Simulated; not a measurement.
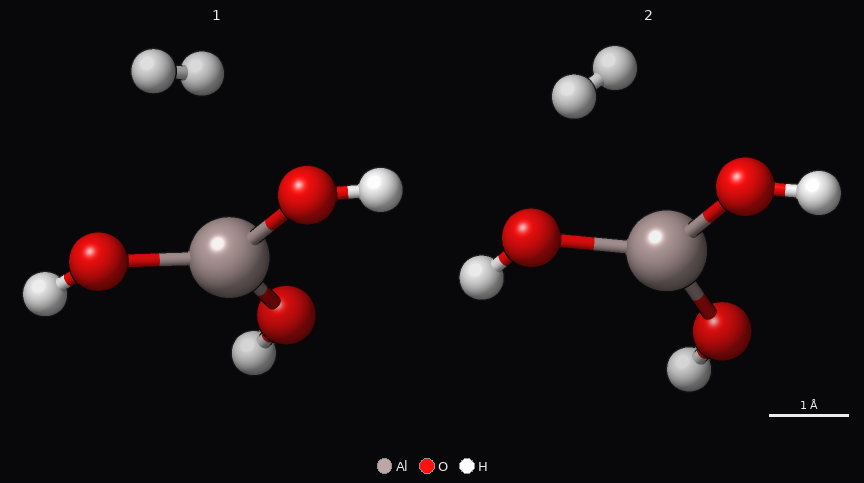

Two geometries of AlH$_{5}$O$_{3}$, drawn at one scale. One is the start of a relaxation, the other its converged end. The picture is a ball-and-stick view, seen at a tilt.

Method: RHF/cc-pVDZ. (no spin polarisation; force threshold 0.03 eV/Å; at most 50 steps)

### Which of the two is the end point?

Structure 1 is the relaxed one. The run was meant to prepare an end point of a later path (reaction) calculation, from a guessed geometry; whether the relaxed structure still is that end point isn't judged here. Over 12 geometry steps the energy falls by 3.04 kcal/mol. Largest force component: 1.2 eV/Å at the start, 0.025 eV/Å at the end. The forces were under the threshold at step 5 (counted from 0), but the run went on from there. The largest move after the best rigid fit is that of an H atom, 0.42 Å. By element the largest moves are H 0.42 Å, O 0.40 Å, Al 0.15 Å. Some distances before and after: Al–O 1.747 → 1.705 Å, H–H 0.714 → 0.749 Å. Among the angles between lasting bonds that change: Al–O–H 124.2° → 128.0°. The run took 20 s on 1 thread of Arm Neoverse V1, with other jobs on the host, peak memory 0.15 GiB.

Limits of the set-up: the start holds two separate molecules, 2.2 Å apart at their closest, whose relative position is a soft coordinate and is computed without a dispersion correction; Hartree-Fock leaves out electron correlation.
